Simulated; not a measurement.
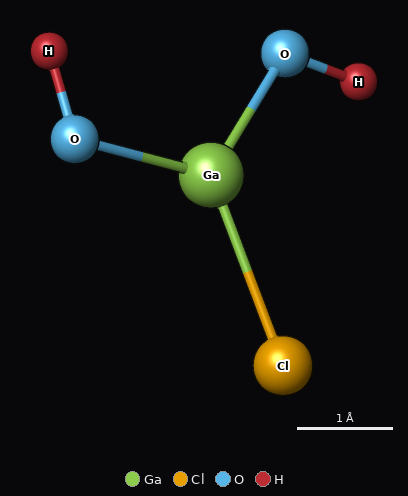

*The input geometry (ball-and-stick view, seen at an oblique angle). Sticks mark near contacts.*

## Molecular dynamics, with input and output: GaH2ClO2 (part 1 of 5)

System: GaH2ClO2.
Method: RKS B3LYP-D4/def2-SVP.

It belongs to a series of runs on one base structure; here: dynamics from the start.

Input
```yaml
crystal:
  periodic: [false, false, false]
  atoms:
    - { symbol: Ga, position_ang: [0.063327, -0.237704, 0.10034] }
    - { symbol: Cl, position_ang: [-0.193106, 0.150398, 2.192422] }
    - { symbol: O, position_ang: [1.710054, -0.315169, -0.55504] }
    - { symbol: H, position_ang: [1.725624, -0.493814, -1.505483] }
    - { symbol: O, position_ang: [-1.329415, -0.480885, -0.980946] }
    - { symbol: H, position_ang: [-2.186284, -0.421425, -0.537692] }
basis:
  gaussian: { orbitals: def2-SVP }
hamiltonian:
  xc: b3lyp
  dispersion: d4
md:
  timestep: 0.5
  n_steps: 300
  ensemble: nvt_langevin
  temperature: 300.0
  initial_velocities: maxwell_boltzmann
  seed: 918145
  friction: 0.02
```

Launched with:
```bash
dft run input.yaml --threads 1 --pin off --max-ram 2048MiB --backend cpu --events-out ev --progress --plain --runs-dir out
```

Log
```
Engine: dft, aarch64-unknown-linux-gnu
Functional definition: B3LYP
  parameter a0 = 0.2
  parameter ax = 0.72
  parameter ac = 0.81
  exchange = (1 - a0 - ax)*slater_x + ax*b88_x + a0*exact_x
  correlation = (1 - ac)*vwn_rpa_c + ac*lyp_c
889 factors; integrals over basis functions are off by at most 4.7e-4 eV
mean field evaluation 1: about -69007.7042 eV, gradient 7.8e1 eV
mean field evaluation 2: about -68969.9588 eV, gradient 1.6e2 eV
mean field evaluation 4: about -69018.0148 eV, gradient 6.1e0 eV
mean field evaluation 8: about -69018.0987 eV, gradient 2.4e-1 eV
mean field -69018.09882846 eV, -2536.3683497984 hartree, gradient 4.3e-5 eV, S^2 0.000000; 0 other end points of the search recorded, 0 dependent functions left out
the calculation of the forces begins
reference -69018.09904407 eV, -2536.3683577217 hartree; 33, 33 occupied and 55, 55 virtual orbitals, 889 factors
md step     0: t =     0.00 fs  T =   250.0 K  F+E_penalty+E_count = -69018.29618809 eV  E_kin = 0.193890 eV  (24 SCF iters)
these checks for a lower state are left out or cut short: starts, cluster_reference, orbital_swaps, neighbouring_geometries, increment
889 factors; integrals over basis functions are off by at most 4.7e-4 eV
mean field evaluation 16: about -69018.0950 eV, gradient 9.1e-1 eV
mean field -69018.09582761 eV, -2536.3682395191 hartree, gradient 7.8e-5 eV, S^2 0.000000; 0 other end points of the search recorded, 0 dependent functions left out
the calculation of the forces begins
reference -69018.09604345 eV, -2536.3682474509 hartree; 33, 33 occupied and 55, 55 virtual orbitals, 889 factors
md step     1: t =     0.50 fs  T =   227.8 K  F+E_penalty+E_count = -69018.29324255 eV  E_kin = 0.176654 eV  (26 SCF iters)
[... from here on the SCF iterations and repeated set-up lines of each step are left out, up to the last step ...]
md step     2: t =     1.00 fs  T =   210.8 K  F+E_penalty+E_count = -69018.28597238 eV  E_kin = 0.163449 eV  (26 SCF iters)
md step     3: t =     1.50 fs  T =   176.3 K  F+E_penalty+E_count = -69018.27795131 eV  E_kin = 0.136764 eV  (26 SCF iters)
md step     4: t =     2.00 fs  T =   164.3 K  F+E_penalty+E_count = -69018.27046854 eV  E_kin = 0.127392 eV  (26 SCF iters)
md step     5: t =     2.50 fs  T =   163.7 K  F+E_penalty+E_count = -69018.26433779 eV  E_kin = 0.126930 eV  (26 SCF iters)
md step     6: t =     3.00 fs  T =   156.1 K  F+E_penalty+E_count = -69018.26157639 eV  E_kin = 0.121063 eV  (26 SCF iters)
md step     7: t =     3.50 fs  T =   161.1 K  F+E_penalty+E_count = -69018.26343141 eV  E_kin = 0.124918 eV  (26 SCF iters)
md step     8: t =     4.00 fs  T =   163.0 K  F+E_penalty+E_count = -69018.26808942 eV  E_kin = 0.126453 eV  (26 SCF iters)
md step     9: t =     4.50 fs  T =   173.2 K  F+E_penalty+E_count = -69018.27248984 eV  E_kin = 0.134333 eV  (26 SCF iters)
md step    10: t =     5.00 fs  T =   186.6 K  F+E_penalty+E_count = -69018.27476972 eV  E_kin = 0.144694 eV  (26 SCF iters)
md step    11: t =     5.50 fs  T =   161.6 K  F+E_penalty+E_count = -69018.27305042 eV  E_kin = 0.125343 eV  (26 SCF iters)
md step    12: t =     6.00 fs  T =   145.6 K  F+E_penalty+E_count = -69018.26811638 eV  E_kin = 0.112946 eV  (26 SCF iters)
md step    13: t =     6.50 fs  T =   149.8 K  F+E_penalty+E_count = -69018.26246448 eV  E_kin = 0.116215 eV  (26 SCF iters)
md step    14: t =     7.00 fs  T =   153.8 K  F+E_penalty+E_count = -69018.25689090 eV  E_kin = 0.119316 eV  (24 SCF iters)
md step    15: t =     7.50 fs  T =   138.6 K  F+E_penalty+E_count = -69018.25113297 eV  E_kin = 0.107529 eV  (24 SCF iters)
md step    16: t =     8.00 fs  T =   139.5 K  F+E_penalty+E_count = -69018.24723378 eV  E_kin = 0.108190 eV  (23 SCF iters)
md step    17: t =     8.50 fs  T =   155.0 K  F+E_penalty+E_count = -69018.24724784 eV  E_kin = 0.120227 eV  (23 SCF iters)
md step    18: t =     9.00 fs  T =   144.4 K  F+E_penalty+E_count = -69018.25053575 eV  E_kin = 0.111983 eV  (25 SCF iters)
md step    19: t =     9.50 fs  T =   147.0 K  F+E_penalty+E_count = -69018.25412809 eV  E_kin = 0.113981 eV  (26 SCF iters)
md step    20: t =    10.00 fs  T =   152.4 K  F+E_penalty+E_count = -69018.25419946 eV  E_kin = 0.118162 eV  (26 SCF iters)
md step    21: t =    10.50 fs  T =   163.3 K  F+E_penalty+E_count = -69018.25006797 eV  E_kin = 0.126636 eV  (26 SCF iters)
md step    22: t =    11.00 fs  T =   160.8 K  F+E_penalty+E_count = -69018.24146489 eV  E_kin = 0.124705 eV  (25 SCF iters)
md step    23: t =    11.50 fs  T =   142.5 K  F+E_penalty+E_count = -69018.22988532 eV  E_kin = 0.110493 eV  (26 SCF iters)
md step    24: t =    12.00 fs  T =   133.6 K  F+E_penalty+E_count = -69018.22193343 eV  E_kin = 0.103593 eV  (24 SCF iters)
md step    25: t =    12.50 fs  T =   130.1 K  F+E_penalty+E_count = -69018.22129445 eV  E_kin = 0.100912 eV  (24 SCF iters)
md step    26: t =    13.00 fs  T =   141.3 K  F+E_penalty+E_count = -69018.22743988 eV  E_kin = 0.109618 eV  (26 SCF iters)
md step    27: t =    13.50 fs  T =   185.1 K  F+E_penalty+E_count = -69018.23863856 eV  E_kin = 0.143525 eV  (26 SCF iters)
md step    28: t =    14.00 fs  T =   188.1 K  F+E_penalty+E_count = -69018.24761666 eV  E_kin = 0.145846 eV  (26 SCF iters)
md step    29: t =    14.50 fs  T =   205.9 K  F+E_penalty+E_count = -69018.24745825 eV  E_kin = 0.159664 eV  (26 SCF iters)
md step    30: t =    15.00 fs  T =   200.2 K  F+E_penalty+E_count = -69018.23667204 eV  E_kin = 0.155264 eV  (25 SCF iters)
md step    31: t =    15.50 fs  T =   195.2 K  F+E_penalty+E_count = -69018.22077292 eV  E_kin = 0.151354 eV  (25 SCF iters)
md step    32: t =    16.00 fs  T =   143.4 K  F+E_penalty+E_count = -69018.21086683 eV  E_kin = 0.111204 eV  (25 SCF iters)
md step    33: t =    16.50 fs  T =   131.7 K  F+E_penalty+E_count = -69018.21228839 eV  E_kin = 0.102156 eV  (26 SCF iters)
md step    34: t =    17.00 fs  T =   148.6 K  F+E_penalty+E_count = -69018.22185390 eV  E_kin = 0.115253 eV  (26 SCF iters)
md step    35: t =    17.50 fs  T =   187.6 K  F+E_penalty+E_count = -69018.23794908 eV  E_kin = 0.145527 eV  (26 SCF iters)
md step    36: t =    18.00 fs  T =   205.7 K  F+E_penalty+E_count = -69018.25377555 eV  E_kin = 0.159510 eV  (26 SCF iters)
md step    37: t =    18.50 fs  T =   211.6 K  F+E_penalty+E_count = -69018.26247420 eV  E_kin = 0.164072 eV  (26 SCF iters)
md step    38: t =    19.00 fs  T =   228.4 K  F+E_penalty+E_count = -69018.26052953 eV  E_kin = 0.177130 eV  (26 SCF iters)
md step    39: t =    19.50 fs  T =   214.5 K  F+E_penalty+E_count = -69018.24803802 eV  E_kin = 0.166377 eV  (26 SCF iters)
md step    40: t =    20.00 fs  T =   199.2 K  F+E_penalty+E_count = -69018.23088326 eV  E_kin = 0.154468 eV  (26 SCF iters)
md step    41: t =    20.50 fs  T =   180.8 K  F+E_penalty+E_count = -69018.21676333 eV  E_kin = 0.140239 eV  (26 SCF iters)
md step    42: t =    21.00 fs  T =   174.3 K  F+E_penalty+E_count = -69018.21144568 eV  E_kin = 0.135141 eV  (26 SCF iters)
md step    43: t =    21.50 fs  T =   181.5 K  F+E_penalty+E_count = -69018.21684554 eV  E_kin = 0.140741 eV  (26 SCF iters)
md step    44: t =    22.00 fs  T =   178.0 K  F+E_penalty+E_count = -69018.23079032 eV  E_kin = 0.138018 eV  (26 SCF iters)
md step    45: t =    22.50 fs  T =   191.4 K  F+E_penalty+E_count = -69018.24851360 eV  E_kin = 0.148436 eV  (26 SCF iters)
md step    46: t =    23.00 fs  T =   227.9 K  F+E_penalty+E_count = -69018.25827285 eV  E_kin = 0.176751 eV  (25 SCF iters)
md step    47: t =    23.50 fs  T =   207.2 K  F+E_penalty+E_count = -69018.24822738 eV  E_kin = 0.160700 eV  (25 SCF iters)
md step    48: t =    24.00 fs  T =   152.2 K  F+E_penalty+E_count = -69018.21943494 eV  E_kin = 0.118022 eV  (25 SCF iters)
md step    49: t =    24.50 fs  T =   126.4 K  F+E_penalty+E_count = -69018.18910448 eV  E_kin = 0.098057 eV  (26 SCF iters)
md step    50: t =    25.00 fs  T =   108.3 K  F+E_penalty+E_count = -69018.17473831 eV  E_kin = 0.084002 eV  (23 SCF iters)
md step    51: t =    25.50 fs  T =   127.3 K  F+E_penalty+E_count = -69018.18345221 eV  E_kin = 0.098708 eV  (26 SCF iters)
md step    52: t =    26.00 fs  T =   173.6 K  F+E_penalty+E_count = -69018.20752355 eV  E_kin = 0.134619 eV  (26 SCF iters)
md step    53: t =    26.50 fs  T =   192.4 K  F+E_penalty+E_count = -69018.23131234 eV  E_kin = 0.149205 eV  (26 SCF iters)
md step    54: t =    27.00 fs  T =   243.0 K  F+E_penalty+E_count = -69018.24260459 eV  E_kin = 0.188457 eV  (25 SCF iters)
md step    55: t =    27.50 fs  T =   244.6 K  F+E_penalty+E_count = -69018.23374488 eV  E_kin = 0.189683 eV  (25 SCF iters)
md step    56: t =    28.00 fs  T =   209.1 K  F+E_penalty+E_count = -69018.21081679 eV  E_kin = 0.162169 eV  (25 SCF iters)
md step    57: t =    28.50 fs  T =   176.1 K  F+E_penalty+E_count = -69018.18216579 eV  E_kin = 0.136611 eV  (26 SCF iters)
md step    58: t =    29.00 fs  T =   144.7 K  F+E_penalty+E_count = -69018.15853281 eV  E_kin = 0.112227 eV  (26 SCF iters)
md step    59: t =    29.50 fs  T =   143.3 K  F+E_penalty+E_count = -69018.15134326 eV  E_kin = 0.111173 eV  (25 SCF iters)
md step    60: t =    30.00 fs  T =   155.6 K  F+E_penalty+E_count = -69018.16414088 eV  E_kin = 0.120707 eV  (23 SCF iters)
md step    61: t =    30.50 fs  T =   199.4 K  F+E_penalty+E_count = -69018.19182376 eV  E_kin = 0.154613 eV  (26 SCF iters)
md step    62: t =    31.00 fs  T =   210.3 K  F+E_penalty+E_count = -69018.21973956 eV  E_kin = 0.163076 eV  (26 SCF iters)
md step    63: t =    31.50 fs  T =   244.9 K  F+E_penalty+E_count = -69018.23426951 eV  E_kin = 0.189908 eV  (24 SCF iters)
md step    64: t =    32.00 fs  T =   238.9 K  F+E_penalty+E_count = -69018.22791883 eV  E_kin = 0.185297 eV  (24 SCF iters)
md step    65: t =    32.50 fs  T =   222.8 K  F+E_penalty+E_count = -69018.20228456 eV  E_kin = 0.172769 eV  (25 SCF iters)
md step    66: t =    33.00 fs  T =   189.4 K  F+E_penalty+E_count = -69018.16950723 eV  E_kin = 0.146927 eV  (25 SCF iters)
md step    67: t =    33.50 fs  T =   161.6 K  F+E_penalty+E_count = -69018.15122697 eV  E_kin = 0.125368 eV  (25 SCF iters)
md step    68: t =    34.00 fs  T =   148.9 K  F+E_penalty+E_count = -69018.15909489 eV  E_kin = 0.115481 eV  (24 SCF iters)
md step    69: t =    34.50 fs  T =   170.5 K  F+E_penalty+E_count = -69018.18522881 eV  E_kin = 0.132221 eV  (26 SCF iters)
md step    70: t =    35.00 fs  T =   204.8 K  F+E_penalty+E_count = -69018.21608646 eV  E_kin = 0.158816 eV  (26 SCF iters)
md step    71: t =    35.50 fs  T =   252.8 K  F+E_penalty+E_count = -69018.23696367 eV  E_kin = 0.196094 eV  (25 SCF iters)
md step    72: t =    36.00 fs  T =   223.0 K  F+E_penalty+E_count = -69018.23749253 eV  E_kin = 0.172930 eV  (25 SCF iters)
md step    73: t =    36.50 fs  T =   170.9 K  F+E_penalty+E_count = -69018.22308970 eV  E_kin = 0.132524 eV  (25 SCF iters)
md step    74: t =    37.00 fs  T =   145.4 K  F+E_penalty+E_count = -69018.20491173 eV  E_kin = 0.112772 eV  (25 SCF iters)
md step    75: t =    37.50 fs  T =   160.4 K  F+E_penalty+E_count = -69018.19219785 eV  E_kin = 0.124418 eV  (26 SCF iters)
md step    76: t =    38.00 fs  T =   164.9 K  F+E_penalty+E_count = -69018.19297072 eV  E_kin = 0.127928 eV  (24 SCF iters)
md step    77: t =    38.50 fs  T =   164.4 K  F+E_penalty+E_count = -69018.20761122 eV  E_kin = 0.127466 eV  (26 SCF iters)
md step    78: t =    39.00 fs  T =   190.6 K  F+E_penalty+E_count = -69018.22927924 eV  E_kin = 0.147802 eV  (26 SCF iters)
md step    79: t =    39.50 fs  T =   224.0 K  F+E_penalty+E_count = -69018.24986397 eV  E_kin = 0.173709 eV  (25 SCF iters)
md step    80: t =    40.00 fs  T =   204.0 K  F+E_penalty+E_count = -69018.25784297 eV  E_kin = 0.158219 eV  (25 SCF iters)
md step    81: t =    40.50 fs  T =   225.9 K  F+E_penalty+E_count = -69018.25209712 eV  E_kin = 0.175172 eV  (25 SCF iters)
md step    82: t =    41.00 fs  T =   197.4 K  F+E_penalty+E_count = -69018.23742618 eV  E_kin = 0.153105 eV  (25 SCF iters)
md step    83: t =    41.50 fs  T =   193.9 K  F+E_penalty+E_count = -69018.22353177 eV  E_kin = 0.150380 eV  (26 SCF iters)
md step    84: t =    42.00 fs  T =   165.8 K  F+E_penalty+E_count = -69018.21840409 eV  E_kin = 0.128610 eV  (26 SCF iters)
md step    85: t =    42.50 fs  T =   181.3 K  F+E_penalty+E_count = -69018.22412884 eV  E_kin = 0.140595 eV  (25 SCF iters)
md step    86: t =    43.00 fs  T =   197.4 K  F+E_penalty+E_count = -69018.23801467 eV  E_kin = 0.153130 eV  (26 SCF iters)
md step    87: t =    43.50 fs  T =   215.9 K  F+E_penalty+E_count = -69018.25499086 eV  E_kin = 0.167474 eV  (26 SCF iters)
md step    88: t =    44.00 fs  T =   218.8 K  F+E_penalty+E_count = -69018.26540084 eV  E_kin = 0.169721 eV  (25 SCF iters)
md step    89: t =    44.50 fs  T =   223.4 K  F+E_penalty+E_count = -69018.26413210 eV  E_kin = 0.173260 eV  (25 SCF iters)
md step    90: t =    45.00 fs  T =   202.1 K  F+E_penalty+E_count = -69018.25346863 eV  E_kin = 0.156710 eV  (26 SCF iters)
md step    91: t =    45.50 fs  T =   188.4 K  F+E_penalty+E_count = -69018.23979249 eV  E_kin = 0.146082 eV  (26 SCF iters)
md step    92: t =    46.00 fs  T =   207.5 K  F+E_penalty+E_count = -69018.23073707 eV  E_kin = 0.160932 eV  (26 SCF iters)
md step    93: t =    46.50 fs  T =   240.0 K  F+E_penalty+E_count = -69018.22981239 eV  E_kin = 0.186140 eV  (26 SCF iters)
md step    94: t =    47.00 fs  T =   267.6 K  F+E_penalty+E_count = -69018.23913909 eV  E_kin = 0.207576 eV  (26 SCF iters)
md step    95: t =    47.50 fs  T =   315.0 K  F+E_penalty+E_count = -69018.25506065 eV  E_kin = 0.244328 eV  (26 SCF iters)
md step    96: t =    48.00 fs  T =   308.4 K  F+E_penalty+E_count = -69018.26691665 eV  E_kin = 0.239212 eV  (25 SCF iters)
md step    97: t =    48.50 fs  T =   305.2 K  F+E_penalty+E_count = -69018.26871466 eV  E_kin = 0.236703 eV  (25 SCF iters)
md step    98: t =    49.00 fs  T =   300.7 K  F+E_penalty+E_count = -69018.25932826 eV  E_kin = 0.233198 eV  (26 SCF iters)
md step    99: t =    49.50 fs  T =   276.1 K  F+E_penalty+E_count = -69018.24348642 eV  E_kin = 0.214126 eV  (26 SCF iters)
md step   100: t =    50.00 fs  T =   267.6 K  F+E_penalty+E_count = -69018.22943351 eV  E_kin = 0.207575 eV  (26 SCF iters)
md step   101: t =    50.50 fs  T =   237.7 K  F+E_penalty+E_count = -69018.22255742 eV  E_kin = 0.184333 eV  (26 SCF iters)
md step   102: t =    51.00 fs  T =   213.2 K  F+E_penalty+E_count = -69018.22611759 eV  E_kin = 0.165370 eV  (26 SCF iters)
md step   103: t =    51.50 fs  T =   220.9 K  F+E_penalty+E_count = -69018.23869695 eV  E_kin = 0.171294 eV  (26 SCF iters)
md step   104: t =    52.00 fs  T =   256.5 K  F+E_penalty+E_count = -69018.25139220 eV  E_kin = 0.198964 eV  (26 SCF iters)
md step   105: t =    52.50 fs  T =   293.3 K  F+E_penalty+E_count = -69018.25845882 eV  E_kin = 0.227435 eV  (26 SCF iters)
md step   106: t =    53.00 fs  T =   300.3 K  F+E_penalty+E_count = -69018.25834098 eV  E_kin = 0.232922 eV  (26 SCF iters)
md step   107: t =    53.50 fs  T =   329.0 K  F+E_penalty+E_count = -69018.24931979 eV  E_kin = 0.255141 eV  (26 SCF iters)
md step   108: t =    54.00 fs  T =   304.1 K  F+E_penalty+E_count = -69018.23263457 eV  E_kin = 0.235865 eV  (26 SCF iters)
md step   109: t =    54.50 fs  T =   325.5 K  F+E_penalty+E_count = -69018.21449148 eV  E_kin = 0.252444 eV  (25 SCF iters)
md step   110: t =    55.00 fs  T =   328.9 K  F+E_penalty+E_count = -69018.20164666 eV  E_kin = 0.255116 eV  (26 SCF iters)
md step   111: t =    55.50 fs  T =   339.1 K  F+E_penalty+E_count = -69018.20258144 eV  E_kin = 0.263015 eV  (26 SCF iters)
md step   112: t =    56.00 fs  T =   346.8 K  F+E_penalty+E_count = -69018.21598141 eV  E_kin = 0.268998 eV  (26 SCF iters, 3 dispersion substeps)
md step   113: t =    56.50 fs  T =   385.5 K  F+E_penalty+E_count = -69018.23355455 eV  E_kin = 0.299004 eV  (26 SCF iters, 3 dispersion substeps)
md step   114: t =    57.00 fs  T =   408.1 K  F+E_penalty+E_count = -69018.24759062 eV  E_kin = 0.316469 eV  (26 SCF iters, 3 dispersion substeps)
md step   115: t =    57.50 fs  T =   438.1 K  F+E_penalty+E_count = -69018.25175320 eV  E_kin = 0.339811 eV  (25 SCF iters, 3 dispersion substeps)
md step   116: t =    58.00 fs  T =   415.4 K  F+E_penalty+E_count = -69018.24300706 eV  E_kin = 0.322177 eV  (25 SCF iters, 3 dispersion substeps)
md step   117: t =    58.50 fs  T =   395.6 K  F+E_penalty+E_count = -69018.22438461 eV  E_kin = 0.306788 eV  (26 SCF iters, 3 dispersion substeps)
md step   118: t =    59.00 fs  T =   335.3 K  F+E_penalty+E_count = -69018.20626170 eV  E_kin = 0.260012 eV  (25 SCF iters, 3 dispersion substeps)
md step   119: t =    59.50 fs  T =   292.8 K  F+E_penalty+E_count = -69018.19825812 eV  E_kin = 0.227104 eV  (25 SCF iters, 3 dispersion substeps)
md step   120: t =    60.00 fs  T =   274.2 K  F+E_penalty+E_count = -69018.19920742 eV  E_kin = 0.212692 eV  (25 SCF iters, 3 dispersion substeps)
md step   121: t =    60.50 fs  T =   299.6 K  F+E_penalty+E_count = -69018.20684762 eV  E_kin = 0.232389 eV  (26 SCF iters, 3 dispersion substeps)
md step   122: t =    61.00 fs  T =   303.5 K  F+E_penalty+E_count = -69018.21805393 eV  E_kin = 0.235395 eV  (26 SCF iters, 3 dispersion substeps)
md step   123: t =    61.50 fs  T =   370.8 K  F+E_penalty+E_count = -69018.22584344 eV  E_kin = 0.287540 eV  (26 SCF iters, 3 dispersion substeps)
md step   124: t =    62.00 fs  T =   337.7 K  F+E_penalty+E_count = -69018.22392586 eV  E_kin = 0.261924 eV  (26 SCF iters, 3 dispersion substeps)
md step   125: t =    62.50 fs  T =   308.2 K  F+E_penalty+E_count = -69018.21298553 eV  E_kin = 0.239036 eV  (26 SCF iters, 3 dispersion substeps)
md step   126: t =    63.00 fs  T =   266.6 K  F+E_penalty+E_count = -69018.19824429 eV  E_kin = 0.206798 eV  (26 SCF iters, 3 dispersion substeps)
md step   127: t =    63.50 fs  T =   263.6 K  F+E_penalty+E_count = -69018.18564645 eV  E_kin = 0.204458 eV  (26 SCF iters, 3 dispersion substeps)
md step   128: t =    64.00 fs  T =   229.5 K  F+E_penalty+E_count = -69018.17742836 eV  E_kin = 0.178021 eV  (26 SCF iters, 3 dispersion substeps)
md step   129: t =    64.50 fs  T =   235.1 K  F+E_penalty+E_count = -69018.17564686 eV  E_kin = 0.182320 eV  (25 SCF iters, 3 dispersion substeps)
md step   130: t =    65.00 fs  T =   248.9 K  F+E_penalty+E_count = -69018.17846665 eV  E_kin = 0.193064 eV  (26 SCF iters, 3 dispersion substeps)
md step   131: t =    65.50 fs  T =   274.1 K  F+E_penalty+E_count = -69018.18361140 eV  E_kin = 0.212550 eV  (25 SCF iters, 3 dispersion substeps)
md step   132: t =    66.00 fs  T =   254.5 K  F+E_penalty+E_count = -69018.18730251 eV  E_kin = 0.197390 eV  (24 SCF iters, 3 dispersion substeps)
md step   133: t =    66.50 fs  T =   235.0 K  F+E_penalty+E_count = -69018.18392127 eV  E_kin = 0.182274 eV  (25 SCF iters, 3 dispersion substeps)
md step   134: t =    67.00 fs  T =   210.8 K  F+E_penalty+E_count = -69018.17336757 eV  E_kin = 0.163501 eV  (25 SCF iters, 3 dispersion substeps)
md step   135: t =    67.50 fs  T =   225.8 K  F+E_penalty+E_count = -69018.16068897 eV  E_kin = 0.175104 eV  (25 SCF iters, 3 dispersion substeps)
md step   136: t =    68.00 fs  T =   247.4 K  F+E_penalty+E_count = -69018.15133816 eV  E_kin = 0.191903 eV  (26 SCF iters, 3 dispersion substeps)
md step   137: t =    68.50 fs  T =   251.9 K  F+E_penalty+E_count = -69018.14803572 eV  E_kin = 0.195338 eV  (26 SCF iters, 3 dispersion substeps)
md step   138: t =    69.00 fs  T =   255.5 K  F+E_penalty+E_count = -69018.14906972 eV  E_kin = 0.198170 eV  (26 SCF iters, 3 dispersion substeps)
md step   139: t =    69.50 fs  T =   218.7 K  F+E_penalty+E_count = -69018.15085095 eV  E_kin = 0.169586 eV  (26 SCF iters, 3 dispersion substeps)
md step   140: t =    70.00 fs  T =   200.4 K  F+E_penalty+E_count = -69018.14963421 eV  E_kin = 0.155393 eV  (26 SCF iters, 3 dispersion substeps)
md step   141: t =    70.50 fs  T =   210.4 K  F+E_penalty+E_count = -69018.14431945 eV  E_kin = 0.163191 eV  (25 SCF iters, 3 dispersion substeps)
md step   142: t =    71.00 fs  T =   211.9 K  F+E_penalty+E_count = -69018.13616207 eV  E_kin = 0.164338 eV  (26 SCF iters, 3 dispersion substeps)
md step   143: t =    71.50 fs  T =   208.1 K  F+E_penalty+E_count = -69018.12737827 eV  E_kin = 0.161371 eV  (26 SCF iters, 3 dispersion substeps)
md step   144: t =    72.00 fs  T =   203.8 K  F+E_penalty+E_count = -69018.12222764 eV  E_kin = 0.158086 eV  (26 SCF iters, 3 dispersion substeps)
md step   145: t =    72.50 fs  T =   217.8 K  F+E_penalty+E_count = -69018.12299151 eV  E_kin = 0.168888 eV  (26 SCF iters, 3 dispersion substeps)
md step   146: t =    73.00 fs  T =   237.9 K  F+E_penalty+E_count = -69018.12969638 eV  E_kin = 0.184474 eV  (25 SCF iters, 3 dispersion substeps)
```

The B3LYP-D4/def2-SVP dynamics run behind this (6 atoms in its input) took 17 min of wall time on one thread of Arm Neoverse V1, with a peak memory of 0.18 GiB. The host was shared with other jobs. The program was a development build.
